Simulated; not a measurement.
# Composition and structure: SiO₂–Al₂O₃ glasses

Seven cells of 84 to 124 atoms were melted with the pair potential of Pedone and co-workers (2006) and cooled at 50 K/ps, then relaxed with PBE, cells included. Neighbours are counted within 2.4 Å of Al and 2.2 Å of Si in all cells; bars show the error that counting so few atoms brings.

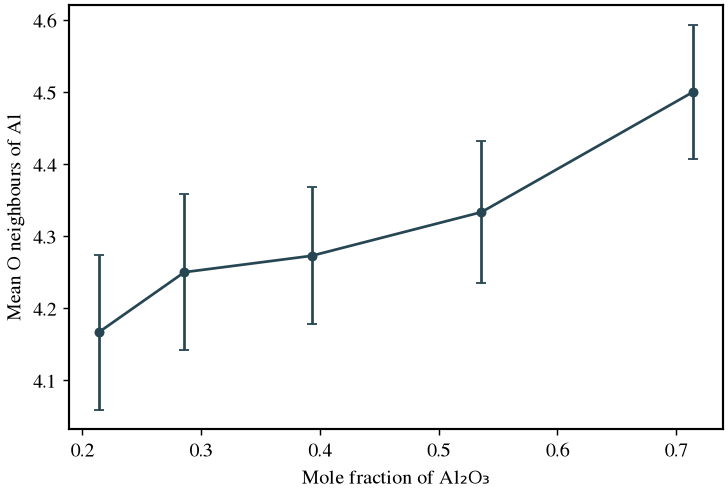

The mean number of O neighbours of an Al atom tends to rise, from 4.17 at a mole fraction of 0.214 to 4.50 at a mole fraction of 0.714, though cells this small scatter. Cells with fewer than six Al atoms have no point for Al. Every Si atom has four O neighbours in all of the cells.

Values given without a source come from calculations.

Measured cost of the runs behind these results (cell relaxation, PBE, k-mesh 1×1×1, cutoff 420 eV), on shared hosts:

| formula | atoms | hardware | wall time |
| --- | --- | --- | --- |
| SiO2 | 84 | 4 threads of Arm Neoverse V1 | 3.4 min |
| Al2Si13O29 | 88 | 4 threads of Intel Xeon at 2.60GHz (Ice Lake) | 63 s |
| Al6Si11O31 | 96 | 4 threads of AMD EPYC 9B45 (Zen 5) | 59 s |
| Al4Si5O16 | 100 | 4 threads of Arm Neoverse V1 | 3.8 min |
| Al22Si17O67 | 106 | 4 threads of Arm Neoverse V2 | 2.5 min |
| Al30Si13O71 | 114 | 4 threads of Arm Neoverse V2 | 2.9 min |
| Al10Si2O19 | 124 | 4 threads of Arm Neoverse V2 | 7.3 min |
